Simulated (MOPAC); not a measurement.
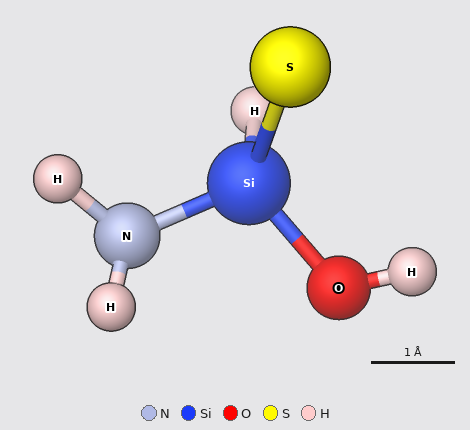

The structure as given in the input (ball-and-stick view, seen at a tilt). Bond lengths as drawn: H–N 0.97 to 1.12 Å, H–O 0.91 Å, H–Si 1.48 Å, N–Si 1.60 Å, O–Si 1.67 Å and S–Si 2.18 Å.

**Run report: SiNH4SO, geometry relaxation (part 1 of 2)**

SiNH4SO, multiplicity 2, SMILES N[SiH](O)[S], computed with MNDO, unrestricted (MOPAC 23.2.5).

The atoms were displaced at random from an optimised geometry.

### Input (h4nossi.mop)
```
MNDO UHF LBFGS GNORM=0.01 GRADIENTS CYCLES=300 AUX(PRECISION=6) T=10M THREADS=1
H4NOSSi optimise

N     -0.446921     0.496727     1.153574
Si    -0.205393    -0.155990    -0.288342
O      1.075108    -1.212749    -0.146093
S      0.121780     1.223618    -1.940104
H      0.268405     0.631862     1.798865
H     -1.088445     1.415060     1.189480
H     -1.467852    -0.809066    -0.701101
H      1.417407    -1.575799    -0.910668
```

Launch command:
```bash
mopac h4nossi.mop
```

### Output
```
MOPAC v23.2.5
MNDO CALCULATION RESULTS

 *  MNDO       - The MNDO Hamiltonian to be used
 *  UHF        - UNRESTRICTED HARTREE-FOCK CALCULATION
 *  LBFGS      - USE THE LBFGS GEOMETRY OPTIMIZER
 *  THREADS=1  - MULTI-THREADING NOT USED
 *  CYCLES=    - DO A MAXIMUM OF 300 STEPS
 *  GNORM      - EXIT WHEN GRADIENT NORM DROPS BELOW 0.010
 *  AUX        - OUTPUT AUXILIARY INFORMATION
 *  GRADIENTS  - ALL GRADIENTS TO BE PRINTED
MNDO UHF LBFGS GNORM=0.01 GRADIENTS CYCLES=300 AUX(PRECISION=6) T=10M THREADS=1
 H4NOSSi optimise

   ATOM   CHEMICAL          X               Y               Z
  NUMBER   SYMBOL      (ANGSTROMS)     (ANGSTROMS)     (ANGSTROMS)

     1       N         -0.44692100  *   0.49672700  *   1.15357400  *
     2      Si         -0.20539300  *  -0.15599000  *  -0.28834200  *
     3       O          1.07510800  *  -1.21274900  *  -0.14609300  *
     4       S          0.12178000  *   1.22361800  *  -1.94010400  *
     5       H          0.26840500  *   0.63186200  *   1.79886500  *
     6       H         -1.08844500  *   1.41506000  *   1.18948000  *
     7       H         -1.46785200  *  -0.80906600  *  -0.70110100  *
     8       H          1.41740700  *  -1.57579900  *  -0.91066800  *

          CARTESIAN COORDINATES

    NO.       ATOM           X           Y           Z

     1         N         -0.4469      0.4967      1.1536
     2        Si         -0.2054     -0.1560     -0.2883
     3         O          1.0751     -1.2127     -0.1461
     4         S          0.1218      1.2236     -1.9401
     5         H          0.2684      0.6319      1.7989
     6         H         -1.0884      1.4151      1.1895
     7         H         -1.4679     -0.8091     -0.7011
     8         H          1.4174     -1.5758     -0.9107

           Empirical Formula: H4 N O Si S  =     8 atoms

      MOLECULAR POINT GROUP   :   C1

          UHF CALCULATION, NO. OF ALPHA ELECTRONS =   13
                           NO. OF BETA  ELECTRONS =   12

          Geometry optimization using L-BFGS
 CYCLE:     1 TIME:   0.016 TIME LEFT: 10.00M  GRAD.:   236.782 HEAT: -46.43003
 CYCLE:     2 TIME:   0.000 TIME LEFT: 10.00M  GRAD.:   232.335 HEAT: -46.98587
 CYCLE:     3 TIME:   0.000 TIME LEFT: 10.00M  GRAD.:    84.358 HEAT: -61.22552
 CYCLE:     4 TIME:   0.008 TIME LEFT: 10.00M  GRAD.:   232.278 HEAT: -46.98553
 CYCLE:     5 TIME:   0.000 TIME LEFT: 10.00M  GRAD.:   116.190 HEAT: -59.55230
 CYCLE:     6 TIME:   0.000 TIME LEFT: 10.00M  GRAD.:   641.124 HEAT:  47.82339
 CYCLE:     7 TIME:   0.008 TIME LEFT: 10.00M  GRAD.:    89.350 HEAT: -61.58546
 CYCLE:     8 TIME:   0.000 TIME LEFT: 10.00M  GRAD.:    75.621 HEAT: -62.35820
 CYCLE:     9 TIME:   0.000 TIME LEFT: 10.00M  GRAD.:    23.469 HEAT: -63.40940
 CYCLE:    10 TIME:   0.000 TIME LEFT: 10.00M  GRAD.:    19.004 HEAT: -63.67995
[... 275 lines of further cycles ...]
 CYCLE:   286 TIME:   0.000 TIME LEFT:  9.99M  GRAD.:    32.459 HEAT: -64.58789
 CYCLE:   287 TIME:   0.008 TIME LEFT:  9.99M  GRAD.:    12.276 HEAT: -64.87801
 CYCLE:   288 TIME:   0.000 TIME LEFT:  9.99M  GRAD.:    62.820 HEAT: -63.59844
 CYCLE:   289 TIME:   0.000 TIME LEFT:  9.99M  GRAD.:    20.920 HEAT: -64.80027
 CYCLE:   290 TIME:   0.000 TIME LEFT:  9.99M  GRAD.:    20.750 HEAT: -64.73086
 CYCLE:   291 TIME:   0.008 TIME LEFT:  9.99M  GRAD.:    14.505 HEAT: -64.85983
 CYCLE:   292 TIME:   0.000 TIME LEFT:  9.99M  GRAD.:   561.446 HEAT:  42.24738
 CYCLE:   293 TIME:   0.000 TIME LEFT:  9.99M  GRAD.:   269.144 HEAT: -32.63906
 CYCLE:   294 TIME:   0.000 TIME LEFT:  9.99M  GRAD.:   284.464 HEAT: -38.25645
 CYCLE:   295 TIME:   0.000 TIME LEFT:  9.99M  GRAD.:   300.038 HEAT: -32.11731

           HEAT OF FORMATION IS ESSENTIALLY STATIONARY

          CURRENT BEST VALUE OF HEAT OF FORMATION =    -64.923730

 MNDO UHF LBFGS GNORM=0.01 GRADIENTS CYCLES=300 AUX(PRECISION=6) T=10M THREADS=1
 H4NOSSi optimise

  N    -0.31113295 +1   0.73457439 +1   1.07478607 +1
 Si    -0.28565385 +1  -0.14315875 +1  -0.37684384 +1
  O     0.91094486 +1  -1.26482651 +1  -0.18893561 +1
  S     0.16568386 +1   1.11196795 +1  -1.97120887 +1
  H     0.35795029 +1   0.64968874 +1   1.79693833 +1
  H    -1.07977926 +1   1.28103631 +1   1.36729811 +1
  H    -1.49888416 +1  -0.73418473 +1  -0.68521659 +1
  H     1.41496021 +1  -1.62143440 +1  -0.88470860 +1

 -------------------------------------------------------------------------------
 MNDO UHF LBFGS GNORM=0.01 GRADIENTS CYCLES=300 AUX(PRECISION=6) T=10M THREADS=1
 H4NOSSi optimise

     HERBERTS TEST WAS SATISFIED IN BFGS
     SCF FIELD WAS ACHIEVED

                              MNDO CALCULATION

          FINAL HEAT OF FORMATION =        -64.92373 KCAL/MOL =    -271.64088 KJ/MOL

          COSMO AREA              =        117.93 SQUARE ANGSTROMS
          COSMO VOLUME            =        107.23 CUBIC ANGSTROMS

          GRADIENT NORM           =          0.31608          =       0.11175 PER ATOM
          IONIZATION POTENTIAL    =          9.554445 EV
          ALPHA SOMO LUMO (EV)    =        -10.091  0.771
          BETA  SOMO LUMO (EV)    =         -9.554 -1.318
          NO. OF ALPHA ELECTRONS  =         13
          NO. OF BETA  ELECTRONS  =         12
          MOLECULAR WEIGHT        =         94.1832         POINT GROUP:  C1

          MOLECULAR DIMENSIONS (Angstroms)

            Atom       Atom       Distance
            H     8    H     6     4.44068
            H     5    S     4     3.49246
            S     4    H     7     2.40681

          SCF CALCULATIONS        =        297

          WALL-CLOCK TIME         =      0.516 SECONDS
          COMPUTATION TIME        =      0.516 SECONDS

          LARGEST ATOMIC GRADIENTS

          Atom     Label                     Cartesian Gradients           Cartesian Coordinates       |Gradient|
                                           X          Y          Z        X          Y          Z

             1       N                  -0.070      0.071      0.184   -0.31113    0.73457    1.07479      0.209
             5       H                  -0.050     -0.027     -0.128    0.35795    0.64969    1.79694      0.140
             6       H                   0.084     -0.064     -0.042   -1.07978    1.28104    1.36730      0.114
             3       O                   0.078     -0.056      0.041    0.91094   -1.26483   -0.18894      0.105
             8       H                  -0.050      0.045      0.026    1.41496   -1.62143   -0.88471      0.072
             2      Si                  -0.026      0.002     -0.058   -0.28565   -0.14316   -0.37684      0.064
             4       S                   0.004      0.025     -0.039    0.16568    1.11197   -1.97121      0.046
             7       H                   0.031      0.004      0.017   -1.49888   -0.73418   -0.68522      0.035

       FINAL  POINT  AND  DERIVATIVES

   PARAMETER     ATOM    TYPE            VALUE        GRADIENT
      1          1  N    CARTESIAN X    -0.311133     -0.070418  KCAL/ANGSTROM
      2          1  N    CARTESIAN Y     0.734574      0.071211  KCAL/ANGSTROM
      3          1  N    CARTESIAN Z     1.074786      0.183660  KCAL/ANGSTROM
      4          2 Si    CARTESIAN X    -0.285654     -0.026397  KCAL/ANGSTROM
      5          2 Si    CARTESIAN Y    -0.143159      0.002313  KCAL/ANGSTROM
      6          2 Si    CARTESIAN Z    -0.376844     -0.058425  KCAL/ANGSTROM
      7          3  O    CARTESIAN X     0.910945      0.078030  KCAL/ANGSTROM
      8          3  O    CARTESIAN Y    -1.264827     -0.056115  KCAL/ANGSTROM
      9          3  O    CARTESIAN Z    -0.188936      0.041324  KCAL/ANGSTROM
     10          4  S    CARTESIAN X     0.165684      0.003681  KCAL/ANGSTROM
     11          4  S    CARTESIAN Y     1.111968      0.024569  KCAL/ANGSTROM
     12          4  S    CARTESIAN Z    -1.971209     -0.038767  KCAL/ANGSTROM
     13          5  H    CARTESIAN X     0.357950     -0.050021  KCAL/ANGSTROM
     14          5  H    CARTESIAN Y     0.649689     -0.026527  KCAL/ANGSTROM
     15          5  H    CARTESIAN Z     1.796938     -0.128143  KCAL/ANGSTROM
     16          6  H    CARTESIAN X    -1.079779      0.083993  KCAL/ANGSTROM
     17          6  H    CARTESIAN Y     1.281036     -0.064307  KCAL/ANGSTROM
     18          6  H    CARTESIAN Z     1.367298     -0.042061  KCAL/ANGSTROM
     19          7  H    CARTESIAN X    -1.498884      0.030825  KCAL/ANGSTROM
     20          7  H    CARTESIAN Y    -0.734185      0.004120  KCAL/ANGSTROM
     21          7  H    CARTESIAN Z    -0.685217      0.016513  KCAL/ANGSTROM
     22          8  H    CARTESIAN X     1.414960     -0.049693  KCAL/ANGSTROM
     23          8  H    CARTESIAN Y    -1.621434      0.044737  KCAL/ANGSTROM
     24          8  H    CARTESIAN Z    -0.884709      0.025898  KCAL/ANGSTROM

   ATOM   CHEMICAL          X               Y               Z
  NUMBER   SYMBOL      (ANGSTROMS)     (ANGSTROMS)     (ANGSTROMS)

     1       N         -0.31113295  *   0.73457439  *   1.07478607  *
     2      Si         -0.28565385  *  -0.14315875  *  -0.37684384  *
     3       O          0.91094486  *  -1.26482651  *  -0.18893561  *
     4       S          0.16568386  *   1.11196795  *  -1.97120887  *
     5       H          0.35795029  *   0.64968874  *   1.79693833  *
     6       H         -1.07977926  *   1.28103631  *   1.36729811  *
     7       H         -1.49888416  *  -0.73418473  *  -0.68521659  *
     8       H          1.41496021  *  -1.62143440  *  -0.88470860  *

                             CARTESIAN COORDINATES

   1    N       -0.311132951     0.734574390     1.074786069
   2   Si       -0.285653845    -0.143158749    -0.376843843
   3    O        0.910944856    -1.264826505    -0.188935614
   4    S        0.165683863     1.111967948    -1.971208875
   5    H        0.357950289     0.649688736     1.796938334
   6    H       -1.079779259     1.281036309     1.367298110
   7    H       -1.498884158    -0.734184725    -0.685216585
   8    H        1.414960206    -1.621434404    -0.884708600

           Empirical Formula: H4 N O Si S  =     8 atoms

      MOLECULAR POINT GROUP   :   C1

          ALPHA EIGENVALUES
 -40.17944 -32.84677 -22.07294 -19.06646 -17.41971 -16.38596 -15.00826 -13.49858
 -12.51632 -11.49801 -11.09248 -10.18897 -10.09056   0.77090   2.06481   2.48794
   3.01772   5.77472   6.43546   6.77964

           BETA EIGENVALUES
 -40.18875 -32.84572 -20.86686 -18.75859 -17.26978 -16.09192 -14.80769 -13.42639
 -12.41941 -11.27728  -9.95422  -9.55444  -1.31787   1.05403   2.07051   2.51544
   2.99518   5.77385   6.43525   6.77874

              NET ATOMIC CHARGES AND DIPOLE CONTRIBUTIONS

  ATOM NO.   TYPE          CHARGE      No. of ELECS.   s-Pop       p-Pop
    1          N          -0.710682        5.7107     1.51506     4.19563
    2         Si           1.496905        2.5031     0.96765     1.53545
    3          O          -0.645679        6.6457     1.78524     4.86044
    4          S          -0.355757        6.3558     1.93926     4.41650
    5          H           0.157094        0.8429     0.84291
    6          H           0.150978        0.8490     0.84902
    7          H          -0.309931        1.3099     1.30993
    8          H           0.217073        0.7829     0.78293
 DIPOLE           X         Y         Z       TOTAL
 POINT-CHG.    -0.906    -0.693     0.021     1.141
 HYBRID         0.102    -0.504     1.063     1.181
 SUM           -0.805    -1.196     1.084     1.804

          ATOMIC ORBITAL ELECTRON POPULATIONS

     Atom    s        px        py        pz
    1  N   1.51506   1.26057   1.63782   1.29723
    2 Si   0.96765   0.51532   0.49835   0.52178
    3  O   1.78524   1.60272   1.69821   1.55951
    4  S   1.93926   1.52472   1.54036   1.35142
    5  H   0.84291
    6  H   0.84902
    7  H   1.30993
    8  H   0.78293

                    (SZ)    =    0.500000
                    (S**2)  =    0.753958

          ATOMIC ORBITAL SPIN POPULATIONS

    Atom   Total    s     px     py     pz
         Atomic
    1  N -0.0015  0.000 -0.001 -0.001  0.000
    2 Si -0.0409 -0.010 -0.003 -0.013 -0.015
    3  O -0.0033 -0.000  0.000 -0.002 -0.001
    4  S  1.0466  0.009  0.443  0.270  0.324
    5  H  0.0002  0.000
    6  H  0.0005  0.000
    7  H -0.0016 -0.002
    8  H  0.0001  0.000

 *                    *
 * JOB ENDED NORMALLY *
 *                    *

 TOTAL JOB TIME:             0.52 SECONDS

 == MOPAC DONE ==
```
